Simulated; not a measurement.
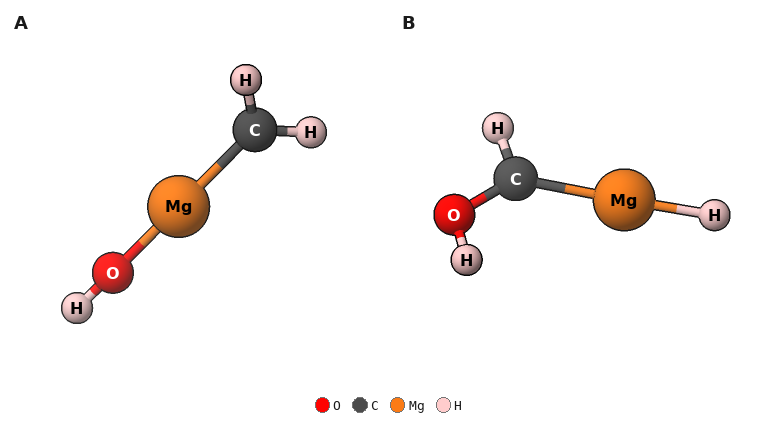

2 stationary structures of one formula. State: neutral, doublet. Geometries: PBE0-D4/def2-TZVP. Electronic energies: UHF-CCSD(T) (frozen core)/def2-TZVPP, without zero-point energy. No frequency run is at hand to confirm each as a minimum.

> Which structure is the most stable?

A is lowest; B lies 189.6 kJ/mol above it (Cs).

Give E(B) − E(A) in kJ/mol at these levels too: r2SCAN-D4/def2-TZVPP; ωB97M-V/def2-TZVPP; UHF-CCSD(T) (frozen core)/def2-TZVPP; PBE0-D4/def2-TZVP; B3LYP-D4/def2-TZVPP; PBE-D4/def2-TZVPP; PBE0-D4/def2-TZVPP.

```csv
level,E(B) − E(A) (kJ/mol)
r2SCAN-D4/def2-TZVPP,+186.9
ωB97M-V/def2-TZVPP,+180.9
UHF-CCSD(T) (frozen core)/def2-TZVPP,+189.6
PBE0-D4/def2-TZVP,+173.4
B3LYP-D4/def2-TZVPP,+179.2
PBE-D4/def2-TZVPP,+162.0
PBE0-D4/def2-TZVPP,+173.9
```

Run times: 14 timed runs behind this (inputs of 6 atoms) took 1.8 to 56 s of wall time each (median 3.5 s), on 2 threads of Intel Xeon Platinum 8259CL. The hosts were shared, and the program was a development build.
